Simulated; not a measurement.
**ThSeO (PbFCl type): zero-pressure volume and bulk modulus with PBEsol**

Aim: take the cell of ThSeO (PbFCl type) to zero pressure with PBEsol, then fit an equation of state.

Computed with an electronic-structure code (DFT PBEsol, scalar-relativistic, plane waves, PAW, unless a step's input says otherwise).

15 further runs of the same task are left out: 15 set aside as unsound or not needed.

**1. The system as given**

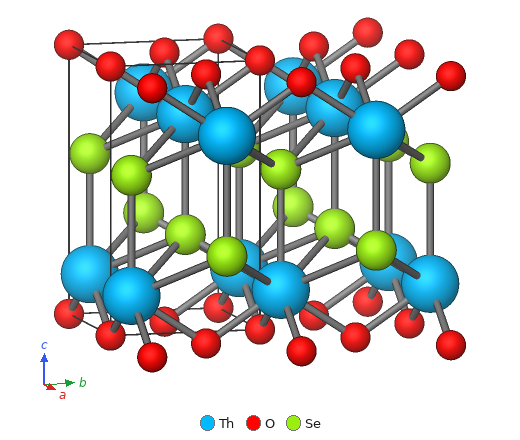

The starting structure, seen slightly off an axis (thorium blue, oxygen red, selenium green). 2×2×1 cells are drawn. Atoms on the faces are drawn again on the opposite ones.

Coordinates:

```cif
data_structure
_symmetry_space_group_name_H-M 'P4/nmm:1'
_symmetry_Int_Tables_number 129
_cell_length_a 4.0281
_cell_length_b 4.0281
_cell_length_c 7.0646
_cell_angle_alpha 90.000
_cell_angle_beta 90.000
_cell_angle_gamma 90.000
_cell_volume 114.63
loop_
_atom_site_label
_atom_site_type_symbol
_atom_site_symmetry_multiplicity
_atom_site_Wyckoff_symbol
_atom_site_fract_x
_atom_site_fract_y
_atom_site_fract_z
_atom_site_occupancy
Th1 Th 2 c 0.50000 0.00000 0.18818 1
O1 O 2 a 0.00000 0.00000 0.00000 1
Se1 Se 2 c 0.50000 0.00000 0.63578 1
```

At PBE, an earlier run found 1.27 GPa for this cell of 19.104 Å³/atom (6×6×4 mesh), gap on the mesh 0.75 eV.

**2. At the given cell**

Input file input.yaml:

```yaml
crystal:
  lattice:
    - [4.028085045, 0.0, 0.0]
    - [0.0, 4.028085045, 0.0]
    - [0.0, 0.0, 7.0646339457]
  atoms:
    - { symbol: Th, position: [0.5, 0.0, 0.1881799279] }
    - { symbol: Th, position: [0.0, 0.5, 0.8118200721] }
    - { symbol: O, position: [0.0, 0.0, 0.0] }
    - { symbol: O, position: [0.5, 0.5, 0.0] }
    - { symbol: Se, position: [0.5, 0.0, 0.6357754088] }
    - { symbol: Se, position: [0.0, 0.5, 0.3642245912] }
basis:
  ecutwfc: 420
  ecutrho_ratio: 4
kpoints:
  mp_grid: { grid: [6, 6, 4] }
hamiltonian:
  xc: pbesol
scf:
  occupations: { method: gaussian, width: 0.05 }
output:
  forces: true
  stress: true
  eigenvalues: true
relax:
  f_tol: 0.02
  max_steps: 40
  cell: { stress_tol: 0.2, fix: [volume] }
```

The run is started by

```bash
dft run input.yaml --threads 8 --pin off --max-ram 12288MiB --backend cpu --events-out ev --progress --plain --runs-dir out
```

The runs that follow: A step to a new volume; A step to a new volume; Volume × 0.98 of the new zero; Volume × 1.02 of the new zero; Volume × 1.04 of the new zero; Volume × 1.06 of the new zero.

What does the calculation give? Wanted: V0; B0; gap on the mesh.

As calculated:

| quantity | value |
| --- | --- |
| V0 | 18.601 Å³/atom |
| B0 | 130 GPa |
| gap on the mesh | 0.58 eV |
| time in all | 60 s |

What this shows: PBEsol puts the minimum at 18.60 Å³/atom, -2.6 % from the cell given, which stood at 1.3 GPa under PBE, with a bulk modulus of 130 GPa. The PAW datasets were made for PBE. Spin–orbit coupling is left out, though the cell holds Th; in elements this heavy it can shift levels and gaps by tenths of an eV.

Wall-clock times with 6 atoms in the input, where recorded: PBEsol fixed-volume relaxation (7 runs), 6.2 to 9.9 s each; PBE fixed-volume relaxation, 10 s. They ran on 8 threads of Arm Neoverse V1. The times give a sense of scale, and aren't a controlled comparison. The hosts were shared with other jobs. The program was a development build.
